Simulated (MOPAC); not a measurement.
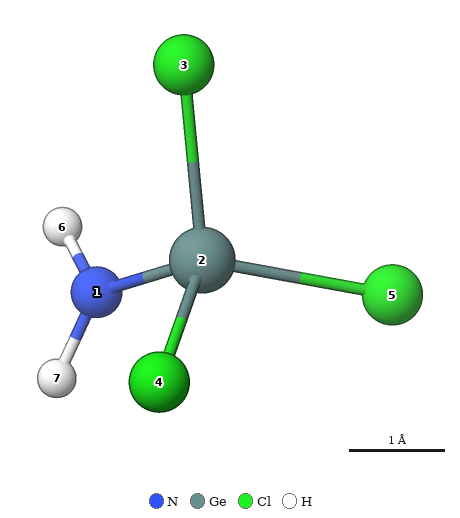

*The structure as given in the input (ball-and-stick view, seen at a tilt; atoms are numbered from 1 in the order of the input). Sticks mark near contacts.*

Bond lengths as drawn: Cl–Ge 2.12 Å, Ge–N 1.72 Å and H–N 1.01 Å.

## Geometry relaxation, with input and output: GeNH₂Cl₃ (charge +1) (part 1 of 2)

GeNH₂Cl₃, charge +1, multiplicity 2, computed with PM6-DH+, unrestricted, dispersion DH+ (MOPAC 23.2.5).

The geometry was optimised with PM6-DH+.

**Input (mol.mop)**
```
PM6-DH+ DISP GNORM=0.05 CHARGE=1 DOUBLET CYCLES=300 AUX(PRECISION=9) THREADS=1
Cl3GeH2N

N -0.396071 1 0.585446 1 0.849379 1
Ge 0.207915 1 -0.399267 1 -0.428732 1
Cl 1.693926 1 -1.668776 1 0.395619 1
Cl -1.425466 1 -1.464500 1 -1.262877 1
Cl 1.088851 1 0.754344 1 -1.968486 1
H 0.116248 1 0.809002 1 1.695112 1
H -1.327043 1 0.985270 1 0.879519 1
```

Run on 1 thread of Intel Xeon @ 2.50GHz (Skylake/Cascade Lake), 64 GiB of memory available, shared host.

Launched with:
```bash
mopac mol.mop
```

**Log**
```
MOPAC v23.2.5
PM6-DH+ CALCULATION RESULTS

 *  PM6-DH+    - CORRECT DISPERSION AND HYDROGEN BOND TERMS USING PM6-DH+
 *  DOUBLET    - SPIN STATE DEFINED AS A DOUBLET
 *
 *
 *
 *                 CHARGE ON SYSTEM = +1
 *
 *
 *
 *  THREADS=1  - MULTI-THREADING NOT USED
 *  CYCLES=    - DO A MAXIMUM OF 300 STEPS
 *  GNORM      - EXIT WHEN GRADIENT NORM DROPS BELOW 0.050
 *  AUX        - OUTPUT AUXILIARY INFORMATION
 *  DISP       - PRINT DISPERSION AND HYDROGEN BOND ENERGIES
PM6-DH+ DISP GNORM=0.05 CHARGE=1 DOUBLET CYCLES=300 AUX(PRECISION=9) THREADS=1
 Cl3GeH2N

   ATOM   CHEMICAL          X               Y               Z
  NUMBER   SYMBOL      (ANGSTROMS)     (ANGSTROMS)     (ANGSTROMS)

     1       N         -0.39607100  *   0.58544600  *   0.84937900  *
     2      Ge          0.20791500  *  -0.39926700  *  -0.42873200  *
     3      Cl          1.69392600  *  -1.66877600  *   0.39561900  *
     4      Cl         -1.42546600  *  -1.46450000  *  -1.26287700  *
     5      Cl          1.08885100  *   0.75434400  *  -1.96848600  *
     6       H          0.11624800  *   0.80900200  *   1.69511200  *
     7       H         -1.32704300  *   0.98527000  *   0.87951900  *

          CARTESIAN COORDINATES

    NO.       ATOM           X           Y           Z

     1         N         -0.3961      0.5854      0.8494
     2        Ge          0.2079     -0.3993     -0.4287
     3        Cl          1.6939     -1.6688      0.3956
     4        Cl         -1.4255     -1.4645     -1.2629
     5        Cl          1.0889      0.7543     -1.9685
     6         H          0.1162      0.8090      1.6951
     7         H         -1.3270      0.9853      0.8795

 "Third-Generation Hydrogen-Bonding Corrections for Semiempirical QM Methods and Force Fields"

           Empirical Formula: H2 N Ge Cl3  =     7 atoms

      MOLECULAR POINT GROUP   :   C1

 DOUBLET STATE CALCULATION

          UHF CALCULATION, NO. OF ALPHA ELECTRONS =   16
                           NO. OF BETA  ELECTRONS =   15

          Geometry optimization using EF

          *********************************************
          *                                           *
          *                 WARNING                   *
          *                                           *
          *********************************************

          Dispersion parameters missing for Germanium

          *********************************************
          *                                           *
          *              END OF WARNING               *
          *                                           *
          *********************************************

          DIAGONAL MATRIX USED AS START HESSIAN
```

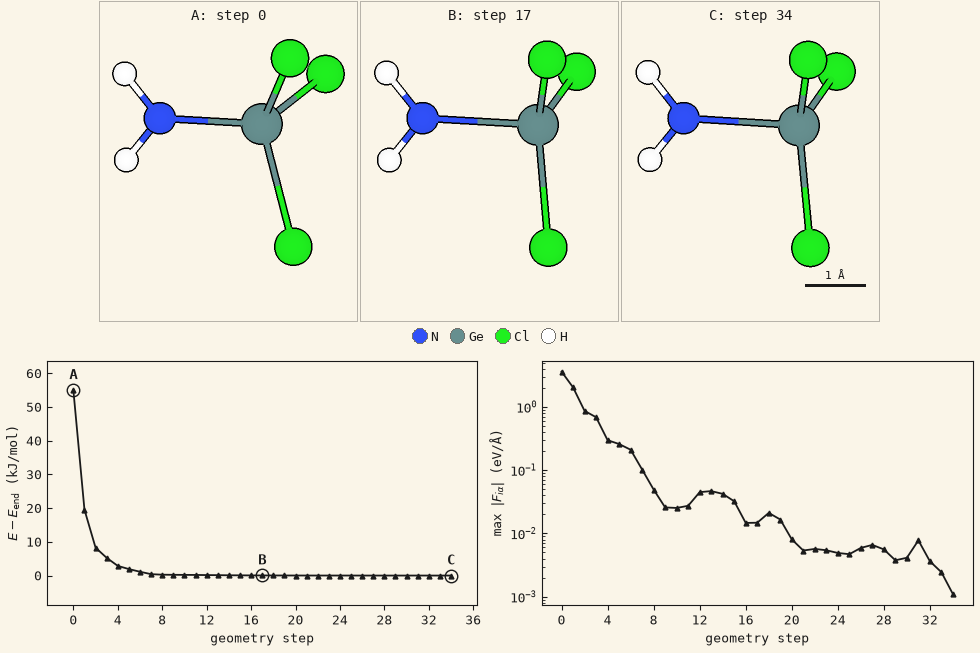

*Frames of the relaxation (ball-and-stick view, seen at a tilt) above the curves, on which the letters mark them (steps are counted from 0).*

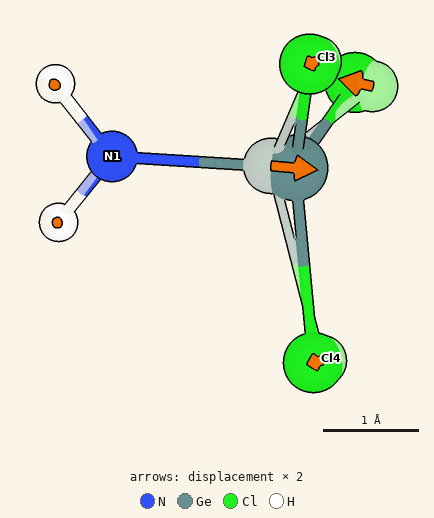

*Start (faint) and end (solid) with the displacements as orange arrows, magnified 2 times (ball-and-stick view, seen at a tilt). The two geometries are laid on each other by the best rigid fit.*

The largest move after the best rigid fit is that of Ge2, 0.26 Å. By element the largest moves are Ge 0.26 Å, Cl 0.20 Å, H 0.05 Å, N 0.03 Å. Distances before and after: N1–Ge2 1.723 → 1.952 Å, Ge2–Cl3 2.121 → 2.062 Å, N1–H6 1.014 → 1.025 Å. Among the angles that change: N1–Ge2–Cl5 112.0° → 98.6°, Cl4–Ge2–Cl5 108.0° → 117.4°, Cl3–Ge2–Cl5 108.5° → 117.4°. Over 34 geometry steps the energy falls by 55.0 kJ/mol. The largest force component goes from 3.6 to 0.0011 eV/Å. (Atoms are counted from 1 in the order of the input.)

```
 CYCLE:     1 TIME:   0.016 TIME LEFT:  2.00D  GRAD.:   131.119 HEAT:  123.3478
 CYCLE:     2 TIME:   0.008 TIME LEFT:  2.00D  GRAD.:    77.762 HEAT:  114.8710
 CYCLE:     3 TIME:   0.020 TIME LEFT:  2.00D  GRAD.:    40.273 HEAT:  112.1783
 CYCLE:     4 TIME:   0.008 TIME LEFT:  2.00D  GRAD.:    29.636 HEAT:  111.4587
 CYCLE:     5 TIME:   0.012 TIME LEFT:  2.00D  GRAD.:    15.143 HEAT:  110.8871
 CYCLE:     6 TIME:   0.008 TIME LEFT:  2.00D  GRAD.:     9.598 HEAT:  110.6610
 CYCLE:     7 TIME:   0.012 TIME LEFT:  2.00D  GRAD.:     7.203 HEAT:  110.4716
 CYCLE:     8 TIME:   0.008 TIME LEFT:  2.00D  GRAD.:     5.109 HEAT:  110.3006
 CYCLE:     9 TIME:   0.008 TIME LEFT:  2.00D  GRAD.:     2.248 HEAT:  110.2628
 CYCLE:    10 TIME:   0.008 TIME LEFT:  2.00D  GRAD.:     1.414 HEAT:  110.2545
 CYCLE:    11 TIME:   0.008 TIME LEFT:  2.00D  GRAD.:     1.393 HEAT:  110.2495
 CYCLE:    12 TIME:   0.008 TIME LEFT:  2.00D  GRAD.:     1.548 HEAT:  110.2452
 CYCLE:    13 TIME:   0.008 TIME LEFT:  2.00D  GRAD.:     2.017 HEAT:  110.2358
 CYCLE:    14 TIME:   0.008 TIME LEFT:  2.00D  GRAD.:     1.798 HEAT:  110.2300
 CYCLE:    15 TIME:   0.008 TIME LEFT:  2.00D  GRAD.:     1.900 HEAT:  110.2207
 CYCLE:    16 TIME:   0.012 TIME LEFT:  2.00D  GRAD.:     1.313 HEAT:  110.2171
 CYCLE:    17 TIME:   0.008 TIME LEFT:  2.00D  GRAD.:     0.674 HEAT:  110.2120
 CYCLE:    18 TIME:   0.008 TIME LEFT:  2.00D  GRAD.:     0.651 HEAT:  110.2100
 CYCLE:    19 TIME:   0.008 TIME LEFT:  2.00D  GRAD.:     0.821 HEAT:  110.2080
 CYCLE:    20 TIME:   0.012 TIME LEFT:  2.00D  GRAD.:     0.674 HEAT:  110.2070
 CYCLE:    21 TIME:   0.008 TIME LEFT:  2.00D  GRAD.:     0.434 HEAT:  110.2054
 CYCLE:    22 TIME:   0.008 TIME LEFT:  2.00D  GRAD.:     0.303 HEAT:  110.2041
 CYCLE:    23 TIME:   0.008 TIME LEFT:  2.00D  GRAD.:     0.260 HEAT:  110.2035
 CYCLE:    24 TIME:   0.008 TIME LEFT:  2.00D  GRAD.:     0.248 HEAT:  110.2033
 CYCLE:    25 TIME:   0.012 TIME LEFT:  2.00D  GRAD.:     0.233 HEAT:  110.2032
 CYCLE:    26 TIME:   0.008 TIME LEFT:  2.00D  GRAD.:     0.246 HEAT:  110.2028
 CYCLE:    27 TIME:   0.008 TIME LEFT:  2.00D  GRAD.:     0.261 HEAT:  110.2024
 CYCLE:    28 TIME:   0.008 TIME LEFT:  2.00D  GRAD.:     0.261 HEAT:  110.2021
 CYCLE:    29 TIME:   0.008 TIME LEFT:  2.00D  GRAD.:     0.199 HEAT:  110.2019
 CYCLE:    30 TIME:   0.008 TIME LEFT:  2.00D  GRAD.:     0.150 HEAT:  110.2019
 CYCLE:    31 TIME:   0.008 TIME LEFT:  2.00D  GRAD.:     0.145 HEAT:  110.2018
 CYCLE:    32 TIME:   0.008 TIME LEFT:  2.00D  GRAD.:     0.387 HEAT:  110.2031
 CYCLE:    33 TIME:   0.012 TIME LEFT:  2.00D  GRAD.:     0.125 HEAT:  110.2016
 CYCLE:    34 TIME:   0.008 TIME LEFT:  2.00D  GRAD.:     0.082 HEAT:  110.2016
 CYCLE:    35 TIME:   0.008 TIME LEFT:  2.00D  GRAD.:     0.047 HEAT:  110.2015

     GRADIENT =  0.04679 IS LESS THAN CUTOFF =  0.05000

 -------------------------------------------------------------------------------
 PM6-DH+ DISP GNORM=0.05 CHARGE=1 DOUBLET CYCLES=300 AUX(PRECISION=9) THREADS=1
 Cl3GeH2N

     GEOMETRY OPTIMISED USING EIGENVECTOR FOLLOWING (EF).
     SCF FIELD WAS ACHIEVED

                              PM6-DH+ CALCULATION

          FINAL HEAT OF FORMATION =        110.20152 KCAL/MOL =     461.08316 KJ/MOL

          TOTAL ENERGY            =     -24100.30370 KCAL/MOL = ELECTRONIC ENERGY + CORE-CORE REPULSION
          ENERGY OF ATOMS         =      24211.67060 KCAL/MOL
                              SUM =        111.36690 KCAL/MOL
          DISPERSION ENERGY       =         -1.16538 KCAL/MOL
                              SUM =        110.20152 KCAL/MOL = FINAL HEAT OF FORMATION

          TOTAL ENERGY            =      -1045.08808 EV
          ELECTRONIC ENERGY       =      -2977.70697 EV
          CORE-CORE REPULSION     =       1932.61889 EV
          COSMO AREA              =        143.62 SQUARE ANGSTROMS
          COSMO VOLUME            =        137.98 CUBIC ANGSTROMS

          GRADIENT NORM           =          0.04679          =       0.01768 PER ATOM
          IONIZATION POTENTIAL    =         16.248683 EV
          ALPHA SOMO LUMO (EV)    =        -16.254 -6.549
          BETA  SOMO LUMO (EV)    =        -16.249 -7.778
          NO. OF ALPHA ELECTRONS  =         16
          NO. OF BETA  ELECTRONS  =         15
          MOLECULAR WEIGHT        =        194.9715         POINT GROUP:  Cs

          MOLECULAR DIMENSIONS (Angstroms)

            Atom       Atom       Distance
            H     7   Cl     3     4.02150
           Cl     4    H     6     3.95049
           Cl     5    H     6     2.89367

          SCF CALCULATIONS        =         37

          WALL-CLOCK TIME         =      0.332 SECONDS
          COMPUTATION TIME        =      0.290 SECONDS

   ATOM   CHEMICAL          X               Y               Z
  NUMBER   SYMBOL      (ANGSTROMS)     (ANGSTROMS)     (ANGSTROMS)

     1       N         -0.37704556  *   0.62065349  *   0.80928993  *
     2      Ge          0.29137098  *  -0.54677308  *  -0.60514048  *
     3      Cl          1.64249640  *  -1.66137156  *   0.48295435  *
     4      Cl         -1.47624093  *  -1.45346899  *  -1.15785693  *
     5      Cl          1.05050632  *   0.90003115  *  -1.86550781  *
     6       H          0.15041599  *   0.89031600  *   1.64546203  *
     7       H         -1.30680813  *   1.05113260  *   0.82412677  *

                             CARTESIAN COORDINATES

   1    N       -0.377045556     0.620653490     0.809289934
   2   Ge        0.291370982    -0.546773082    -0.605140479
   3   Cl        1.642496399    -1.661371561     0.482954350
   4   Cl       -1.476240930    -1.453468994    -1.157856934
   5   Cl        1.050506317     0.900031148    -1.865507807
   6    H        0.150415992     0.890316001     1.645462029
   7    H       -1.306808131     1.051132599     0.824126771

           Empirical Formula: H2 N Ge Cl3  =     7 atoms

      MOLECULAR POINT GROUP   :   Cs

          ALPHA EIGENVALUES
 -37.40075 -31.60461 -31.01610 -31.00191 -25.16013 -24.42131 -21.12163 -20.83170
 -19.34929 -18.94448 -17.03521 -16.37254 -16.37059 -16.26642 -16.26355 -16.25368
  -6.54884  -6.01047  -5.59066  -5.54304  -2.03840  -0.79923  81.66697  81.80774
  82.03581  82.08339  82.59553  82.63817  82.72450  82.75107  83.03638  83.34660
  83.37331  83.40478  83.66005  83.69209  83.83763

           BETA EIGENVALUES
 -35.10528 -31.57212 -31.02785 -30.96971 -24.86848 -23.73282 -20.45818 -19.58075
 -19.33605 -16.75066 -16.41624 -16.40806 -16.26338 -16.24943 -16.24868  -7.77837
  -6.39856  -5.62483  -5.61655  -5.26407  -1.46913  -0.38953  81.67633  81.80703
  82.04953  82.08632  82.61086  82.63120  82.73772  82.74798  83.02937  83.34316
  83.36728  83.41108  83.65653  83.68735  83.83414

              NET ATOMIC CHARGES AND DIPOLE CONTRIBUTIONS

  ATOM NO.   TYPE          CHARGE      No. of ELECS.   s-Pop       p-Pop       d-Pop
    1          N          -0.215616        5.2156     1.59000     3.62562
    2         Ge           0.986014        3.0140     1.11227     1.90171
    3         Cl          -0.113298        7.1133     1.99764     5.11144     0.00422
    4         Cl          -0.112695        7.1127     1.99764     5.11084     0.00422
    5         Cl          -0.107870        7.1079     1.99766     5.10601     0.00420
    6          H           0.281731        0.7183     0.71827
    7          H           0.281734        0.7183     0.71827
 DIPOLE           X         Y         Z       TOTAL
 POINT-CHG.    -1.858     3.269     3.929     5.438
 HYBRID        -0.226     0.394     0.478     0.660
 SUM           -2.084     3.663     4.407     6.098

          ATOMIC ORBITAL ELECTRON POPULATIONS

     Atom    s        px        py        pz      x^2-y^2     xz        z^2       yz        xy
    1  N   1.59000   1.23176   1.14061   1.25324
    2 Ge   1.11227   0.67273   0.63252   0.59647
    3 Cl   1.99764   1.64186   1.73957   1.73001   0.00048   0.00114   0.00035   0.00088   0.00137
    4 Cl   1.99764   1.41623   1.80809   1.88651   0.00097   0.00081   0.00056   0.00043   0.00145
    5 Cl   1.99766   1.84841   1.58297   1.67463   0.00050   0.00075   0.00051   0.00165   0.00078
    6  H   0.71827
    7  H   0.71827

                    (SZ)    =    0.500000
                    (S**2)  =    0.764986

          ATOMIC ORBITAL SPIN POPULATIONS

    Atom   Total    s     px     py     pz   x^2-y^2  xz     z^2    yz     xy
         Atomic
    1  N  1.1453  0.056  0.177  0.638  0.275
    2 Ge -0.0472 -0.002 -0.006 -0.019 -0.020
    3 Cl -0.0068 -0.000  0.001 -0.008 -0.000 -0.000  0.000 -0.000 -0.000 -0.000
    4 Cl -0.0045 -0.000  0.005 -0.007 -0.003 -0.000 -0.000  0.000  0.000 -0.000
    5 Cl  0.0159 -0.000  0.003  0.006  0.008  0.000  0.000  0.000 -0.000 -0.000
    6  H -0.0514 -0.051
    7  H -0.0513 -0.051

 *                    *
 * JOB ENDED NORMALLY *
 *                    *

 TOTAL JOB TIME:             0.34 SECONDS

 == MOPAC DONE ==
```

**Trajectory as extended XYZ (Å, eV, eV/Å), 35 frames, from step=0 to step=34**
```
7
Properties=species:S:1:pos:R:3:forces:R:3 step=0 energy=5.34887
N    -0.3961    0.5854    0.8494   -0.8397   1.3675   1.7368
Ge    0.2079   -0.3993   -0.4287    1.7137  -2.8711  -3.6072
Cl    1.6939   -1.6688    0.3956   -0.5506   0.4751  -0.0155
Cl   -1.4255   -1.4645   -1.2629    0.3572   0.4129   0.4822
Cl    1.0889    0.7543   -1.9685   -0.3057  -0.0309   0.5921
H     0.1162    0.8090    1.6951    0.2154   0.2739   0.6327
H    -1.3270    0.9853    0.8795   -0.5903   0.3727   0.1789
7
Properties=species:S:1:pos:R:3:forces:R:3 step=1 energy=4.98128
N    -0.4148    0.6330    0.9384    0.1632  -1.0651  -2.0339
Ge    0.2314   -0.4633   -0.5576    0.7973  -0.8135   0.6311
Cl    1.6791   -1.6411    0.4259   -0.4589   0.3418  -0.0652
Cl   -1.4225   -1.4431   -1.2204   -0.5400  -0.1738   0.0268
Cl    1.0804    0.7630   -1.9199    0.2463   0.6944  -0.3833
H     0.1188    0.8194    1.7266    0.4187   0.4847   1.2887
H    -1.3385    0.9981    0.8899   -0.6265   0.5315   0.5358
7
Properties=species:S:1:pos:R:3:forces:R:3 step=2 energy=4.86451
N    -0.4164    0.6208    0.8871    0.7416  -0.0956   0.6561
Ge    0.2484   -0.4948   -0.5574    0.5087  -0.1206   0.0391
Cl    1.6665   -1.6279    0.4268   -0.0211  -0.0146   0.2107
Cl   -1.4328   -1.4327   -1.2059   -0.5709  -0.2180  -0.0247
Cl    1.0807    0.7871   -1.9172    0.0844   0.4159  -0.1293
H     0.1262    0.8334    1.7842   -0.5699  -0.1491  -0.8642
H    -1.3505    1.0147    0.9147   -0.1729   0.1819   0.1124
7
Properties=species:S:1:pos:R:3:forces:R:3 step=3 energy=4.83331
N    -0.4025    0.6060    0.8927   -0.5589   0.1787  -0.1224
Ge    0.2629   -0.5113   -0.5471    0.0853   0.3011  -0.6864
Cl    1.6575   -1.6237    0.4433    0.2166  -0.2043   0.3102
Cl   -1.4521   -1.4356   -1.2137   -0.1279   0.0060   0.1062
Cl    1.0825    0.8157   -1.9409   -0.2064  -0.0894   0.3670
H     0.1185    0.8352    1.7388    0.0922   0.0358   0.0970
H    -1.3597    1.0309    0.9407    0.4992  -0.2279  -0.0717
7
Properties=species:S:1:pos:R:3:forces:R:3 step=4 energy=4.80852
N    -0.4048    0.6042    0.8820   -0.2977   0.1442  -0.0339
Ge    0.2671   -0.5022   -0.5771    0.1357  -0.2624   0.0441
Cl    1.6622   -1.6337    0.4587   -0.1332   0.0792   0.0370
Cl   -1.4591   -1.4393   -1.1980   -0.0940   0.0054   0.0851
Cl    1.0791    0.8184   -1.9219    0.0147   0.2350  -0.0186
H     0.1174    0.8347    1.7312    0.0939  -0.0265   0.0100
H    -1.3521    1.0258    0.9452    0.2805  -0.1749  -0.1237
7
Properties=species:S:1:pos:R:3:forces:R:3 step=5 energy=4.79871
N    -0.4115    0.6097    0.8745    0.2588  -0.1525  -0.0479
Ge    0.2743   -0.5136   -0.5853    0.0707  -0.0502   0.0441
Cl    1.6601   -1.6358    0.4641   -0.0990   0.0578   0.0407
Cl   -1.4650   -1.4374   -1.1873   -0.0732  -0.0040   0.0622
Cl    1.0791    0.8332   -1.9185   -0.0263   0.1239   0.0502
H     0.1192    0.8331    1.7258   -0.0044  -0.0122  -0.0753
H    -1.3432    1.0167    0.9335   -0.1265   0.0372  -0.0739
```
